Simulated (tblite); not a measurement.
# Geometry relaxation of C$_{3}$H$_{5}$NS$_{2}$Si

The run: geometry relaxation of C$_{3}$H$_{5}$NS$_{2}$Si, SMILES N#C[SiH]1SCCS1. Method and program: GFN2-xTB geometry optimisation, gas phase (tblite 0.8.0).

It belongs to a series of runs on one base structure; here: H on Si replaced by CN.

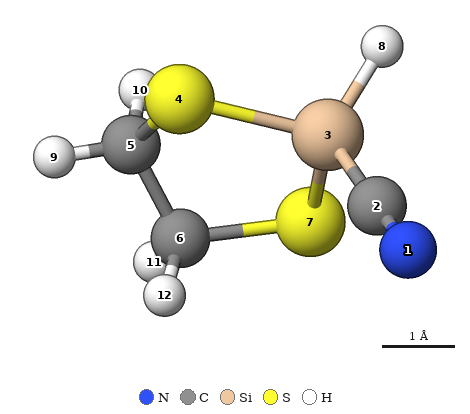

Figure 1. The input geometry (ball-and-stick view, seen at a tilt; atoms are numbered from 1 in the order of the input).

Input file
```
{"job": {"kind": "relax", "xc": "GFN2-xTB", "basis": "xTB"}, "charge": 0, "multiplicity": 1}
N      3.833500    -0.989400    -0.004300
C      2.874000    -0.312100     0.074900
Si     1.371300     0.760500     0.228600
S     -0.040500    -0.023400     1.649400
C     -1.521700    -0.054000     0.596200
C     -1.171300    -0.470200    -0.841200
S      0.124000     0.624000    -1.537100
H      1.629200     2.199900     0.530300
H     -2.240500    -0.756200     1.016400
H     -1.985500     0.941200     0.605300
H     -2.055900    -0.411400    -1.479600
H     -0.815500    -1.509700    -0.864900
```

The first line tells a small driver script what to run in tblite; the rest is the geometry in Å.

Run on 1 CPU thread, shared host.

Run as:
```bash
OMP_NUM_THREADS=1 python <driver script> task.json out
```

The program's output
```
step      E/eV     max force
  0    -547.01087    3.785
  1    -546.67086   12.953
  2    -547.10503    0.969
  3    -547.11586    0.424
  4    -547.13053    0.784
  5    -547.13993    0.842
  6    -547.15069    0.428
  7    -547.15331    0.127
  8    -547.15440    0.114
  9    -547.15530    0.143
 10    -547.15638    0.115
 11    -547.15730    0.116
 12    -547.15795    0.100
 13    -547.15836    0.066
 14    -547.15865    0.053
 15    -547.15887    0.043
 16    -547.15906    0.049
 17    -547.15925    0.054
 18    -547.15946    0.048
 19    -547.15967    0.037
 20    -547.15985    0.034
 21    -547.15998    0.030
 22    -547.16007    0.029
 23    -547.16014    0.021
 24    -547.16018    0.019
 25    -547.16024    0.022
 26    -547.16030    0.024
 27    -547.16036    0.023
 28    -547.16040    0.015
 29    -547.16043    0.013
 30    -547.16045    0.013
 31    -547.16046    0.011
 32    -547.16047    0.009
```

Trajectory as extended XYZ (Å, eV, eV/Å), 9 of the 33 frames kept, from step=0 to step=32
```
12
Properties=species:S:1:pos:R:3:forces:R:3 step=0 energy=-547.01087
N     3.8335   -0.9894   -0.0043   -3.0160   2.1020   0.2060
C     2.8740   -0.3121    0.0749    3.1190  -2.1400  -0.1390
Si    1.3713    0.7605    0.2286   -0.7100   0.7820  -0.0720
S    -0.0405   -0.0234    1.6494    0.0970  -0.1990   0.3230
C    -1.5217   -0.0540    0.5962   -0.1060   0.1750  -0.8500
C    -1.1713   -0.4702   -0.8412   -0.0380  -0.1490   0.5880
S     0.1240    0.6240   -1.5371   -0.0110  -0.0920  -0.0120
H     1.6292    2.1999    0.5303    0.0450  -0.7460  -0.1980
H    -2.2405   -0.7562    1.0164    0.1740  -0.0860   0.1260
H    -1.9855    0.9412    0.6053    0.2090  -0.1230  -0.0050
H    -2.0559   -0.4114   -1.4796    0.1640   0.1990   0.0070
H    -0.8155   -1.5097   -0.8649    0.0710   0.2770   0.0260
12
Properties=species:S:1:pos:R:3:forces:R:3 step=4 energy=-547.13053
N     3.8066   -0.9722   -0.0049    0.2550  -0.1890  -0.0410
C     2.8798   -0.3114    0.0831   -0.6250   0.4580   0.1200
Si    1.3444    0.7754    0.2226   -0.1310  -0.2750  -0.0180
S    -0.0397   -0.0350    1.6613   -0.0400  -0.0790  -0.0210
C    -1.5250   -0.0524    0.5752    0.1170   0.0420   0.1470
C    -1.1725   -0.4732   -0.8274    0.1000   0.0330  -0.0480
S     0.1211    0.6174   -1.5396   -0.0320  -0.0270  -0.0850
H     1.6357    2.1645    0.5192    0.1090  -0.0380  -0.0560
H    -2.2251   -0.7576    1.0212    0.0540  -0.0520   0.0520
H    -1.9736    0.9408    0.6022    0.0820   0.0460  -0.0410
H    -2.0427   -0.3981   -1.4781    0.0210   0.0980  -0.0550
H    -0.8076   -1.4988   -0.8608    0.0900  -0.0170   0.0460
12
Properties=species:S:1:pos:R:3:forces:R:3 step=8 energy=-547.15440
N     3.7764   -0.9517   -0.0062   -0.0570   0.0720   0.0210
C     2.8484   -0.2889    0.0995    0.0060  -0.1130  -0.0130
Si    1.3091    0.7572    0.2191   -0.0190   0.0740   0.0290
S    -0.0432   -0.0549    1.6687    0.0230  -0.0510   0.0350
C    -1.5140   -0.0505    0.5810    0.0050  -0.0170  -0.0160
C    -1.1638   -0.4708   -0.8269    0.0050  -0.0030  -0.0090
S     0.1171    0.6117   -1.5554    0.0320   0.0340  -0.0350
H     1.6544    2.1355    0.5030    0.0200   0.0320  -0.0320
H    -2.2077   -0.7619    1.0293   -0.0350   0.0300  -0.0180
H    -1.9544    0.9473    0.5962    0.0390  -0.0050   0.0340
H    -2.0299   -0.3789   -1.4820   -0.0120  -0.0450   0.0170
H    -0.7911   -1.4949   -0.8525   -0.0070  -0.0080  -0.0120
12
Properties=species:S:1:pos:R:3:forces:R:3 step=12 energy=-547.15795
N     3.7702   -0.9410   -0.0024    0.0000  -0.0200   0.0070
C     2.8279   -0.2998    0.1010   -0.0280   0.0270   0.0080
Si    1.3004    0.7651    0.2243    0.0130  -0.0050  -0.0160
S    -0.0394   -0.0702    1.6742   -0.0040  -0.0110  -0.0490
C    -1.5086   -0.0533    0.5810    0.0010   0.0010  -0.0060
C    -1.1594   -0.4705   -0.8296   -0.0050  -0.0050   0.0160
S     0.1213    0.6170   -1.5624   -0.0480  -0.0300   0.0830
H     1.6630    2.1425    0.4930   -0.0040   0.0140  -0.0130
H    -2.2139   -0.7560    1.0256   -0.0010   0.0070  -0.0290
H    -1.9404    0.9479    0.6033    0.0400   0.0100   0.0070
H    -2.0310   -0.3865   -1.4793    0.0130  -0.0070   0.0090
H    -0.7889   -1.4959   -0.8546    0.0230   0.0190  -0.0160
12
Properties=species:S:1:pos:R:3:forces:R:3 step=16 energy=-547.15906
N     3.7655   -0.9398    0.0004   -0.0190  -0.0170   0.0070
C     2.8213   -0.3009    0.1025    0.0410   0.0070   0.0030
Si    1.2995    0.7681    0.2250   -0.0050   0.0110   0.0040
S    -0.0376   -0.0778    1.6696    0.0150  -0.0230   0.0190
C    -1.5071   -0.0540    0.5809   -0.0090  -0.0040   0.0010
C    -1.1596   -0.4721   -0.8281   -0.0060  -0.0090  -0.0040
S     0.1160    0.6171   -1.5552   -0.0020   0.0400  -0.0290
H     1.6647    2.1466    0.4874   -0.0120   0.0000  -0.0070
H    -2.2173   -0.7535    1.0206   -0.0130   0.0000   0.0100
H    -1.9296    0.9506    0.6061    0.0110   0.0120  -0.0100
H    -2.0305   -0.3901   -1.4777   -0.0100  -0.0040  -0.0040
H    -0.7841   -1.4949   -0.8574    0.0100  -0.0120   0.0090
12
Properties=species:S:1:pos:R:3:forces:R:3 step=20 energy=-547.15985
N     3.7591   -0.9467    0.0048    0.0020  -0.0130   0.0070
C     2.8229   -0.2960    0.1050   -0.0100   0.0090  -0.0020
Si    1.2982    0.7713    0.2255   -0.0030  -0.0100  -0.0160
S    -0.0332   -0.0904    1.6683   -0.0090  -0.0080  -0.0120
C    -1.5066   -0.0555    0.5816    0.0180  -0.0060  -0.0120
C    -1.1603   -0.4749   -0.8281    0.0170   0.0220  -0.0080
S     0.1089    0.6267   -1.5542   -0.0070  -0.0030   0.0100
H     1.6621    2.1513    0.4811   -0.0160   0.0000   0.0060
H    -2.2235   -0.7506    1.0192    0.0100   0.0290   0.0140
H    -1.9168    0.9551    0.6056   -0.0010  -0.0280  -0.0010
H    -2.0324   -0.3950   -1.4774    0.0110  -0.0180   0.0100
H    -0.7772   -1.4960   -0.8574   -0.0110   0.0260   0.0040
12
Properties=species:S:1:pos:R:3:forces:R:3 step=24 energy=-547.16018
N     3.7556   -0.9510    0.0080   -0.0070   0.0050   0.0070
C     2.8235   -0.2937    0.1053   -0.0020  -0.0150  -0.0060
Si    1.2975    0.7714    0.2239    0.0000   0.0040  -0.0020
S    -0.0315   -0.0965    1.6658    0.0160  -0.0010  -0.0020
C    -1.5041   -0.0564    0.5809   -0.0040   0.0090   0.0040
C    -1.1589   -0.4736   -0.8288   -0.0060  -0.0070   0.0040
S     0.1057    0.6312   -1.5538    0.0050   0.0030  -0.0100
H     1.6576    2.1526    0.4799   -0.0160  -0.0050   0.0080
H    -2.2244   -0.7456    1.0210    0.0080  -0.0050   0.0040
H    -1.9124    0.9539    0.6049   -0.0050   0.0160   0.0020
H    -2.0321   -0.3994   -1.4763   -0.0030   0.0010  -0.0040
H    -0.7752   -1.4935   -0.8569    0.0140  -0.0050  -0.0040
12
Properties=species:S:1:pos:R:3:forces:R:3 step=28 energy=-547.16040
N     3.7524   -0.9542    0.0127    0.0050  -0.0060   0.0010
C     2.8211   -0.2952    0.1037   -0.0010  -0.0030  -0.0010
Si    1.2970    0.7718    0.2211   -0.0040   0.0020  -0.0130
S    -0.0268   -0.1013    1.6627   -0.0120   0.0020   0.0090
C    -1.5023   -0.0547    0.5813   -0.0020  -0.0040  -0.0060
C    -1.1586   -0.4736   -0.8288    0.0050   0.0030  -0.0040
S     0.1038    0.6345   -1.5556   -0.0100  -0.0080  -0.0050
H     1.6495    2.1531    0.4819   -0.0010   0.0100   0.0080
H    -2.2226   -0.7425    1.0236    0.0040  -0.0060  -0.0020
H    -1.9099    0.9565    0.6053    0.0120   0.0000   0.0040
H    -2.0324   -0.4030   -1.4763    0.0030   0.0040   0.0030
H    -0.7700   -1.4920   -0.8576    0.0000   0.0050   0.0060
12
Properties=species:S:1:pos:R:3:forces:R:3 step=32 energy=-547.16047
N     3.7520   -0.9555    0.0141   -0.0070   0.0010   0.0010
C     2.8205   -0.2962    0.1029    0.0000   0.0010  -0.0010
Si    1.2965    0.7722    0.2190    0.0010   0.0010   0.0020
S    -0.0269   -0.1014    1.6626    0.0060   0.0060  -0.0030
C    -1.5018   -0.0546    0.5810    0.0020  -0.0010   0.0020
C    -1.1583   -0.4733   -0.8290   -0.0020  -0.0010   0.0010
S     0.1024    0.6344   -1.5572    0.0040   0.0030  -0.0020
H     1.6470    2.1540    0.4839   -0.0020  -0.0050   0.0010
H    -2.2215   -0.7428    1.0237   -0.0020  -0.0010  -0.0050
H    -1.9078    0.9571    0.6059    0.0020  -0.0020   0.0010
H    -2.0322   -0.4032   -1.4761   -0.0020  -0.0010   0.0000
H    -0.7687   -1.4912   -0.8569   -0.0020  -0.0020   0.0020
```

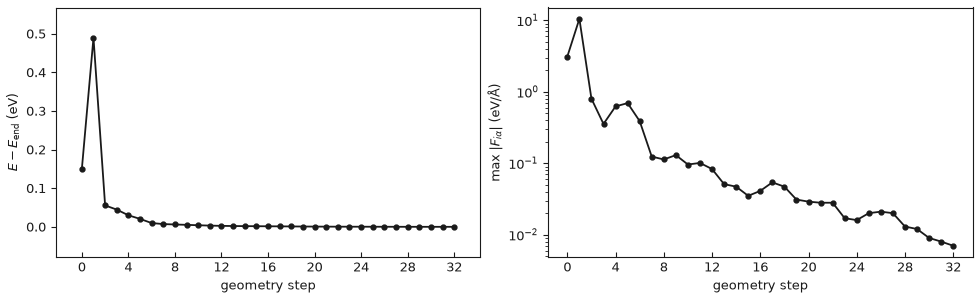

Figure 2. Progress of the relaxation, step by step (steps are counted from 0).

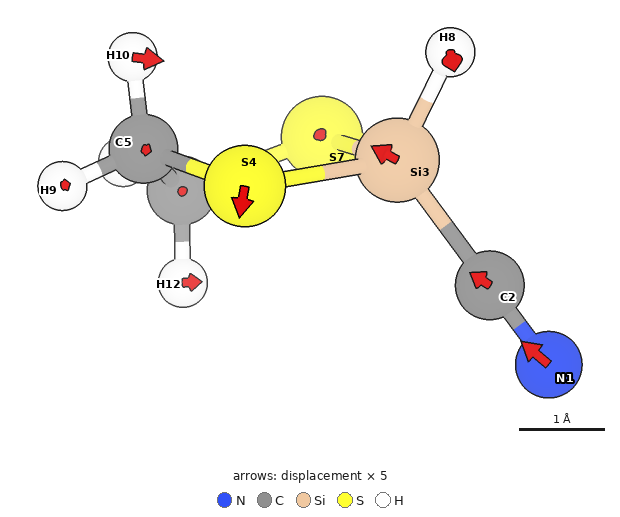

Figure 3. The starting structure with the displacements as red arrows, magnified 5 times (ball-and-stick view, seen at a tilt). The two geometries are laid on each other by the best rigid fit. N1 moves most after the best rigid fit: 0.090 Å. Largest moves by element: N 0.090 Å, S 0.081 Å, H 0.079 Å, Si 0.076 Å, C 0.062 Å. Among the contacts that change: Si3–H8 1.493 → 1.450 Å, N1–C2 1.177 → 1.145 Å, C5–C6 1.537 → 1.510 Å, Si3–S7 2.166 → 2.145 Å. Among the angles that change: S4–Si3–H8 109.3° → 114.5°, C2–Si3–H8 115.8° → 111.1°, Si3–S4–C5 99.1° → 95.1°. The energy falls by 0.150 eV in 32 geometry steps. Largest force component: 3.1 eV/Å at the start, 0.007 eV/Å at the end. (Atoms are counted from 1 in the order of the input.)

Key numbers

| quantity | value |
| --- | --- |
| outcome | converged |
| total energy | −547.1605 eV |
| peak memory | 0.18 GiB |

Cost: the GFN2-xTB geometry optimisation behind this (12 atoms in its input) took 0.29 s of wall time on one thread of Intel Xeon at 2.7 GHz. The machine was shared, so the time is rough.
